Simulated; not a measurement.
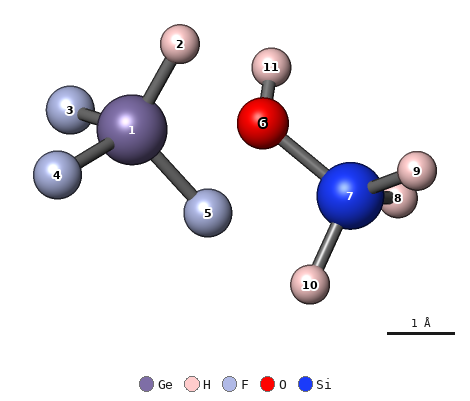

Fig. 1: The starting structure (ball-and-stick view, seen at a tilt; atoms are numbered from 1 in the order of the input). Sticks mark near contacts. Bond lengths as drawn: F–Ge 1.73 to 1.74 Å, Ge–H 1.55 Å, H–O 0.99 Å, H–Si 1.50 Å and O–Si 1.70 Å.

GeSiH5OF3: geometry relaxation (part 1 of 2)

System: GeSiH5OF3.
Method: RKS PBE/def2-SVP.

It belongs to a series of runs on one base structure; here: end point A relaxed. Figures and captions count atoms from 1; the log counts them from 0 in places.

The input
```yaml
crystal:
  periodic: [false, false, false]
  atoms:
    - { symbol: Ge, position_ang: [0.406462, 0.167651, -0.094724] }
    - { symbol: H, position_ang: [0.045079, -0.03176, 1.395015] }
    - { symbol: F, position_ang: [2.115414, -0.00507, -0.353298] }
    - { symbol: F, position_ang: [-0.00367, 1.717569, -0.744776] }
    - { symbol: F, position_ang: [-0.33489, -1.042692, -1.101364] }
    - { symbol: O, position_ang: [-2.359565, 0.0424, 0.95226] }
    - { symbol: Si, position_ang: [-3.48118, -1.019329, 0.23635] }
    - { symbol: H, position_ang: [-2.922757, -2.404771, 0.074369] }
    - { symbol: H, position_ang: [-4.735622, -1.110056, 1.062299] }
    - { symbol: H, position_ang: [-3.797182, -0.40737, -1.091486] }
    - { symbol: H, position_ang: [-1.784991, -0.33937, 1.660856] }
basis:
  gaussian: { orbitals: def2-SVP }
hamiltonian:
  xc: pbe
relax:
  f_tol: 0.03
  max_steps: 50
```

Launched with:
```bash
dft run input.yaml --threads 4 --pin off --max-ram 5120MiB --backend cpu --events-out ev --progress --plain --runs-dir out
```

The program's output
```
The last accepted step is kept in [file] (removed where the run ends without a failure and the disk answers)
Engine: dft, aarch64-unknown-linux-gnu
Functional definition: PBE
  parameter kappa = 0.804
  parameter beta = 0.06672455060314922
  exchange = pbe_x(kappa = kappa, mu = beta*pi^2/3)
  correlation = pbe_c(beta = beta)
1424 factors; their error is unknown
mean field evaluation 1: about -74628.7199 eV, gradient 7.6e1 eV
mean field evaluation 2: about -74586.3788 eV, gradient 1.7e2 eV
mean field evaluation 4: about -74637.7944 eV, gradient 1.2e1 eV
mean field evaluation 8: about -74638.0311 eV, gradient 1.8e-1 eV
mean field evaluation 16: about -74637.9328 eV, gradient 1.5e-4 eV
mean field -74637.93282851 eV, -2742.8934400397 hartree, gradient 2.3e-5 eV, S^2 0.000000; 0 other end points of the search recorded, 0 dependent functions left out
the calculation of the forces begins
reference -74637.93286872 eV, -2742.8934415175 hartree; 43, 43 occupied and 88, 88 virtual orbitals, 1424 factors
relax step   1: F+E_penalty+E_count = -74637.93282851 eV  Δ(F+E_penalty+E_count) = +0.000e0 eV  max|allowed force component| = 7.180e-1 eV/Å  Δτ_max = 0.0000 Å  (27 SCF iters, accepted)
these checks for a lower state are left out or cut short: starts, cluster_reference, orbital_swaps, neighbouring_geometries, increment
1424 factors; their error is unknown
mean field -74638.00807291 eV, -2742.8962052204 hartree, gradient 1.6e-5 eV, S^2 0.000000; 0 other end points of the search recorded, 0 dependent functions left out
[... from here on the field's lines of each further geometry are left out, up to the last ...]
relax step   2: F+E_penalty+E_count = -74638.00807291 eV  Δ(F+E_penalty+E_count) = -7.524e-2 eV  max|allowed force component| = 8.808e-1 eV/Å  Δτ_max = 0.1947 Å  (29 SCF iters, accepted)
relax step   3: F+E_penalty+E_count = -74638.03764203 eV  Δ(F+E_penalty+E_count) = -2.957e-2 eV  max|allowed force component| = 1.384e0 eV/Å  Δτ_max = 0.1521 Å  (28 SCF iters, accepted)
relax step   4: F+E_penalty+E_count = -74638.08823559 eV  Δ(F+E_penalty+E_count) = -5.059e-2 eV  max|allowed force component| = 2.996e-1 eV/Å  Δτ_max = 0.1886 Å  (28 SCF iters, accepted)
relax step   5: F+E_penalty+E_count = -74638.11259324 eV  Δ(F+E_penalty+E_count) = -2.436e-2 eV  max|allowed force component| = 1.975e-1 eV/Å  Δτ_max = 0.1468 Å  (29 SCF iters, accepted)
relax step   6: F+E_penalty+E_count = -74638.13143539 eV  Δ(F+E_penalty+E_count) = -1.884e-2 eV  max|allowed force component| = 8.154e-1 eV/Å  Δτ_max = 0.1166 Å  (28 SCF iters, accepted)
relax step   7: F+E_penalty+E_count = -74638.15047048 eV  Δ(F+E_penalty+E_count) = -1.904e-2 eV  max|allowed force component| = 4.571e-1 eV/Å  Δτ_max = 0.0833 Å  (29 SCF iters, accepted)
relax step   8: F+E_penalty+E_count = -74638.16214865 eV  Δ(F+E_penalty+E_count) = -1.168e-2 eV  max|allowed force component| = 1.329e-1 eV/Å  Δτ_max = 0.1083 Å  (28 SCF iters, accepted)
relax step   9: F+E_penalty+E_count = -74638.16902439 eV  Δ(F+E_penalty+E_count) = -6.876e-3 eV  max|allowed force component| = 1.429e-1 eV/Å  Δτ_max = 0.0821 Å  (28 SCF iters, accepted)
relax step  10: F+E_penalty+E_count = -74638.16975463 eV  Δ(F+E_penalty+E_count) = -7.302e-4 eV  max|allowed force component| = 3.260e-1 eV/Å  Δτ_max = 0.2000 Å  (34 SCF iters, accepted)
relax step  11: F+E_penalty+E_count = -74638.19487928 eV  Δ(F+E_penalty+E_count) = -2.512e-2 eV  max|allowed force component| = 1.662e-1 eV/Å  Δτ_max = 0.1372 Å  (28 SCF iters, accepted)
relax step  12: F+E_penalty+E_count = -74638.12872167 eV  Δ(F+E_penalty+E_count) = +6.616e-2 eV  max|allowed force component| = 1.726e0 eV/Å  Δτ_max = 0.1969 Å  (34 SCF iters, rejected (line search))
relax step  13: F+E_penalty+E_count = -74638.20998891 eV  Δ(F+E_penalty+E_count) = -1.511e-2 eV  max|allowed force component| = 8.275e-2 eV/Å  Δτ_max = 0.0982 Å  (28 SCF iters, accepted)
relax step  14: F+E_penalty+E_count = -74638.21880971 eV  Δ(F+E_penalty+E_count) = -8.821e-3 eV  max|allowed force component| = 5.008e-1 eV/Å  Δτ_max = 0.0975 Å  (29 SCF iters, accepted)
relax step  15: F+E_penalty+E_count = -74638.23735200 eV  Δ(F+E_penalty+E_count) = -1.854e-2 eV  max|allowed force component| = 1.176e-1 eV/Å  Δτ_max = 0.1499 Å  (29 SCF iters, accepted)
relax step  16: F+E_penalty+E_count = -74638.25203087 eV  Δ(F+E_penalty+E_count) = -1.468e-2 eV  max|allowed force component| = 1.283e-1 eV/Å  Δτ_max = 0.1999 Å  (29 SCF iters, accepted)
relax step  17: F+E_penalty+E_count = -74638.25743314 eV  Δ(F+E_penalty+E_count) = -5.402e-3 eV  max|allowed force component| = 9.239e-1 eV/Å  Δτ_max = 0.1937 Å  (28 SCF iters, accepted)
relax step  18: F+E_penalty+E_count = -74638.27424623 eV  Δ(F+E_penalty+E_count) = -1.681e-2 eV  max|allowed force component| = 4.401e-1 eV/Å  Δτ_max = 0.0901 Å  (28 SCF iters, accepted)
relax step  19: F+E_penalty+E_count = -74638.28430095 eV  Δ(F+E_penalty+E_count) = -1.005e-2 eV  max|allowed force component| = 2.271e-1 eV/Å  Δτ_max = 0.1683 Å  (28 SCF iters, accepted)
relax step  20: F+E_penalty+E_count = -74638.29264131 eV  Δ(F+E_penalty+E_count) = -8.340e-3 eV  max|allowed force component| = 2.200e-1 eV/Å  Δτ_max = 0.1117 Å  (28 SCF iters, accepted)
relax step  21: F+E_penalty+E_count = -74638.29583809 eV  Δ(F+E_penalty+E_count) = -3.197e-3 eV  max|allowed force component| = 1.757e-1 eV/Å  Δτ_max = 0.0606 Å  (28 SCF iters, accepted)
relax step  22: F+E_penalty+E_count = -74638.29785507 eV  Δ(F+E_penalty+E_count) = -2.017e-3 eV  max|allowed force component| = 9.741e-2 eV/Å  Δτ_max = 0.0489 Å  (28 SCF iters, accepted)
relax step  23: F+E_penalty+E_count = -74638.29892147 eV  Δ(F+E_penalty+E_count) = -1.066e-3 eV  max|allowed force component| = 3.116e-2 eV/Å  Δτ_max = 0.0477 Å  (28 SCF iters, accepted)
the calculation of the forces begins
reference -74638.29916335 eV, -2742.9069025967 hartree; 43, 43 occupied and 88, 88 virtual orbitals, 1424 factors
relax step  24: F+E_penalty+E_count = -74638.29912437 eV  Δ(F+E_penalty+E_count) = -2.029e-4 eV  max|allowed force component| = 1.229e-2 eV/Å  Δτ_max = 0.0086 Å  (30 SCF iters, accepted)
1424 factors; their error is unknown
mean field evaluation 192: about -74638.3975 eV, gradient 7.8e-2 eV
```

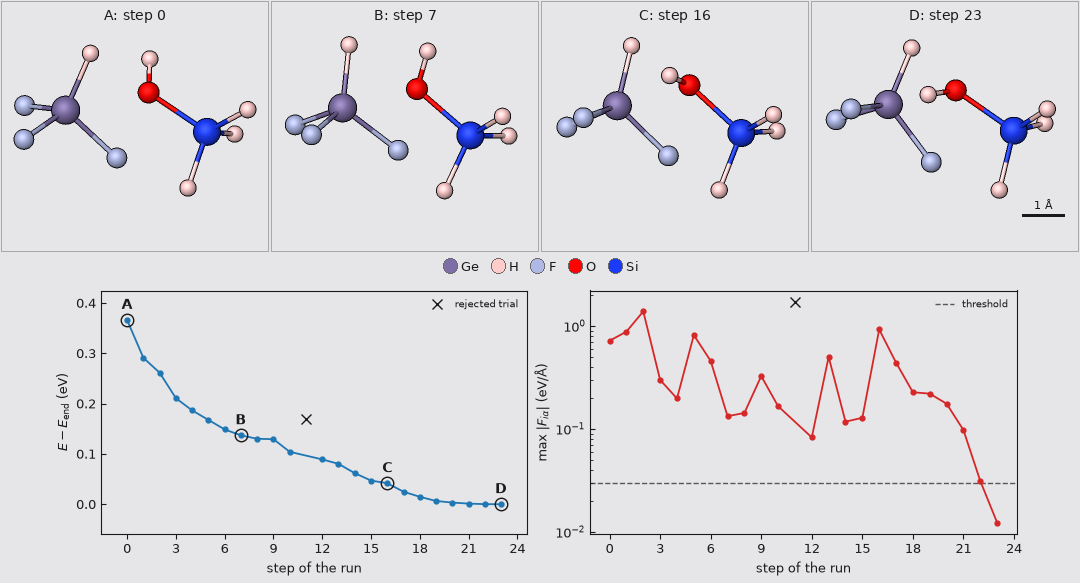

Fig. 2: Frames of the relaxation (ball-and-stick view, seen at a tilt) above the curves, on which the letters mark them (the first geometry is step 0 here and step 1 in the log).

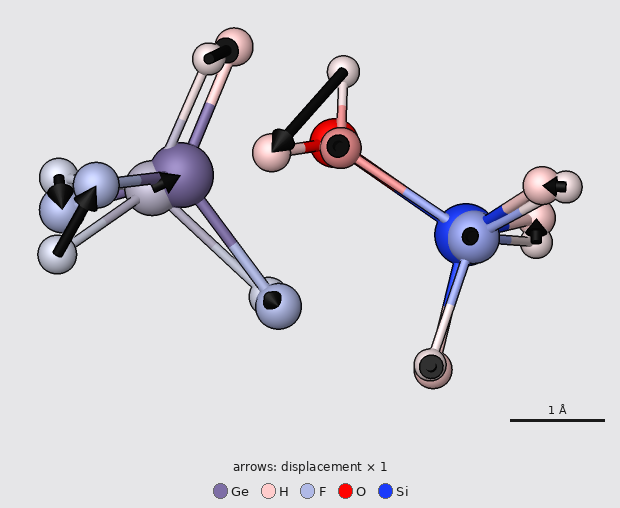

Fig. 3: Start (faint) and end (solid) with the displacements as black arrows, at true length (ball-and-stick view, seen at a tilt). The two geometries are laid on each other by the best rigid fit. H11 moves most after the best rigid fit: 1.50 Å. By element the largest moves are H 1.50 Å, F 0.90 Å, Ge 0.34 Å, O 0.33 Å, Si 0.20 Å. Among the contacts that change: Ge1–F4 1.730 → 1.757 Å, Ge1–H2 1.546 → 1.529 Å, O6–Si7 1.702 → 1.715 Å, O6–H11 0.989 → 0.978 Å. Among the angles that change: O6–Si7–H10 104.9° → 111.8°, O6–Si7–H8 112.1° → 105.2°, H2–Ge1–F5 111.6° → 117.7°. The energy falls by 0.366 eV in 23 geometry steps. The largest force component goes from 0.72 to 0.012 eV/Å. The line search rejected the trial step at point 11 (counted from 0) and went back. (Atoms are counted from 1 in the order of the input.)

```
mean field -74638.29912437 eV, -2742.9069011642 hartree, gradient 1.1e-5 eV, S^2 0.000000; 1 other end points of the search recorded, 0 dependent functions left out
the calculation of the forces begins
reference -74638.29916335 eV, -2742.9069025967 hartree; 43, 43 occupied and 88, 88 virtual orbitals, 1424 factors
Total energy: -74638.29916335 eV, -2742.9069025967 hartree
Atom 0 at     0.224552    -0.008516     0.080388 Å, force     0.001957    -0.001153     0.000676 eV/Å
Atom 1 at     0.488072    -0.740752     1.396826 Å, force     0.001817     0.002563     0.000122 eV/Å
Atom 2 at     1.782420     0.273058    -0.656946 Å, force    -0.004102    -0.005273     0.002553 eV/Å
Atom 3 at    -0.382024     1.637581     0.168334 Å, force    -0.004007    -0.000246    -0.000543 eV/Å
Atom 4 at    -0.584483    -0.894234    -1.194358 Å, force     0.002741     0.002707    -0.006074 eV/Å
Atom 5 at    -2.066596    -0.163491     0.965879 Å, force    -0.002391    -0.005719    -0.001389 eV/Å
Atom 6 at    -3.271676    -1.124301     0.213247 Å, force    -0.004337    -0.004491     0.003982 eV/Å
Atom 7 at    -2.724841    -2.515171     0.220839 Å, force    -0.002767     0.003664    -0.000057 eV/Å
Atom 8 at    -4.521773    -1.055302     1.047504 Å, force     0.008327    -0.000755    -0.006493 eV/Å
Atom 9 at    -3.580685    -0.644209    -1.173920 Å, force    -0.001037    -0.003588     0.000595 eV/Å
Atom 10 at    -2.215869     0.802539     0.927708 Å, force     0.003799     0.012290     0.006629 eV/Å
Dipole moment:    -0.516429    -0.137203     0.419707 e Å
```

Trajectory as extended XYZ (Å, eV, eV/Å), 24 frames, from step=1 to step=24
```
11
Properties=species:S:1:pos:R:3:forces:R:3 step=1 energy=-74637.93283
Ge    0.4065    0.1677   -0.0947   -0.2642  -0.0610   0.1819
H     0.0451   -0.0318    1.3950    0.4156   0.0844  -0.2050
F     2.1154   -0.0051   -0.3533   -0.0126  -0.0042   0.0186
F    -0.0037    1.7176   -0.7448    0.0187   0.0103   0.0195
F    -0.3349   -1.0427   -1.1014    0.0202   0.0180   0.0079
O    -2.3596    0.0424    0.9523    0.5151  -0.2965   0.3840
Si   -3.4812   -1.0193    0.2364    0.0106   0.0795  -0.0181
H    -2.9228   -2.4048    0.0744    0.0407  -0.0230   0.0093
H    -4.7356   -1.1101    1.0623   -0.0030   0.0072   0.0211
H    -3.7972   -0.4074   -1.0915   -0.0232  -0.0169  -0.0096
H    -1.7850   -0.3394    1.6609   -0.7180   0.2022  -0.4096
11
Properties=species:S:1:pos:R:3:forces:R:3 step=2 energy=-74638.00807
Ge    0.4397    0.1773   -0.0995   -0.1969  -0.0941   0.1634
H     0.2088   -0.0050    1.4082    0.1284   0.0575  -0.0902
F     2.1375    0.0005   -0.4244    0.0122  -0.0026  -0.0599
F     0.0065    1.7273   -0.7348   -0.0053   0.0133   0.0014
F    -0.3430   -1.0369   -1.0709    0.0376   0.0362   0.0037
O    -2.3597    0.0106    0.9329    0.6493  -0.3277   0.8690
Si   -3.4985   -1.0269    0.2125    0.0753  -0.0233   0.0313
H    -2.9415   -2.4167    0.0702   -0.0291  -0.0252  -0.0326
H    -4.7482   -1.1021    1.0487   -0.0198   0.0068  -0.0031
H    -3.8086   -0.4192   -1.1180    0.0025  -0.0053  -0.0024
H    -1.9458   -0.3416    1.7706   -0.6542   0.3644  -0.8808
11
Properties=species:S:1:pos:R:3:forces:R:3 step=3 energy=-74638.03764
Ge    0.4178    0.1628   -0.0933   -0.1638  -0.0542   0.1736
H     0.2649   -0.0088    1.4230    0.1184   0.0315  -0.0712
F     2.1005   -0.0050   -0.5054   -0.0465  -0.0019  -0.0449
F    -0.0509    1.7112   -0.7091    0.0011   0.0152  -0.0069
F    -0.3991   -1.0520   -1.0358    0.0464   0.0033  -0.0306
O    -2.3118   -0.0031    0.9384    0.5452  -0.3687   1.3841
Si   -3.4505   -1.0216    0.1902    0.0175  -0.0994  -0.0110
H    -2.9142   -2.4206    0.0514   -0.0398  -0.0062  -0.0290
H    -4.7122   -1.0828    1.0113   -0.0051   0.0181   0.0030
H    -3.7415   -0.4107   -1.1430    0.0319   0.0056   0.0031
H    -2.0560   -0.3021    1.8677   -0.5052   0.4566  -1.3702
11
Properties=species:S:1:pos:R:3:forces:R:3 step=4 energy=-74638.08824
Ge    0.3833    0.1390   -0.0540   -0.2996  -0.0631  -0.1961
H     0.3717    0.0027    1.4630    0.1030   0.0176   0.1189
F     2.0215    0.0035   -0.6360   -0.1287   0.0146   0.0267
F    -0.1913    1.6561   -0.6685    0.0808  -0.0786   0.0241
F    -0.4756   -1.1378   -0.8862    0.1891   0.1040  -0.0151
O    -2.2816    0.0077    0.9630    0.1106   0.0440  -0.1042
Si   -3.3964   -0.9999    0.1598    0.0595  -0.0605  -0.0953
H    -2.8608   -2.3941   -0.0094   -0.0519  -0.0190   0.0238
H    -4.6716   -1.0702    0.9584   -0.0118   0.0193  -0.0052
H    -3.6441   -0.3631   -1.1690   -0.0101   0.0201   0.0046
H    -2.1080   -0.2768    1.8745   -0.0409   0.0017   0.2177
11
Properties=species:S:1:pos:R:3:forces:R:3 step=5 energy=-74638.11259
Ge    0.3028    0.0962   -0.0605   -0.0256  -0.0003  -0.0382
H     0.3552   -0.0400    1.4608    0.0764  -0.0205   0.0008
F     1.9487    0.0498   -0.6454   -0.1528   0.0045   0.0040
F    -0.3250    1.5954   -0.6693    0.0363  -0.1012   0.0051
F    -0.4625   -1.2179   -0.9321    0.0516   0.1975   0.1167
O    -2.2197    0.0094    1.0111    0.1234  -0.1081  -0.0072
Si   -3.3199   -0.9714    0.1486   -0.1237  -0.1186  -0.0648
H    -2.8184   -2.3792   -0.0115   -0.0248   0.0183   0.0126
H    -4.6155   -1.0239    0.9171    0.0025   0.0347  -0.0074
H    -3.5327   -0.3147   -1.1776    0.0427   0.0104   0.0229
H    -2.1658   -0.2363    1.9543   -0.0061   0.0835  -0.0445
11
Properties=species:S:1:pos:R:3:forces:R:3 step=6 energy=-74638.13144
Ge    0.2714    0.0931   -0.0248    0.0880  -0.0216  -0.0098
H     0.4662   -0.0344    1.4957   -0.0271  -0.0009  -0.1390
F     1.8807    0.0750   -0.7195   -0.2294   0.0086   0.0675
F    -0.4076    1.5760   -0.6201    0.0486  -0.0681   0.0244
F    -0.4972   -1.2421   -0.8637    0.0698   0.1426   0.0848
O    -2.1572   -0.0307    0.9870    0.0000  -0.2392   0.8154
Si   -3.2952   -0.9761    0.1228   -0.0637  -0.0981  -0.1299
H    -2.8486   -2.4043   -0.0203   -0.0437   0.0388   0.0132
H    -4.5996   -0.9695    0.8820    0.0570   0.0575   0.0046
H    -3.4688   -0.3115   -1.2060    0.0254  -0.0281   0.0254
H    -2.1970   -0.2082    1.9624    0.0749   0.2086  -0.7566
```

Cost: the PBE/def2-SVP relaxation behind this (11 atoms in its input) took 42 s of wall time on 4 threads of Arm Neoverse V1, with a peak memory of 0.2 GiB. The host was shared, and the program was a development build.
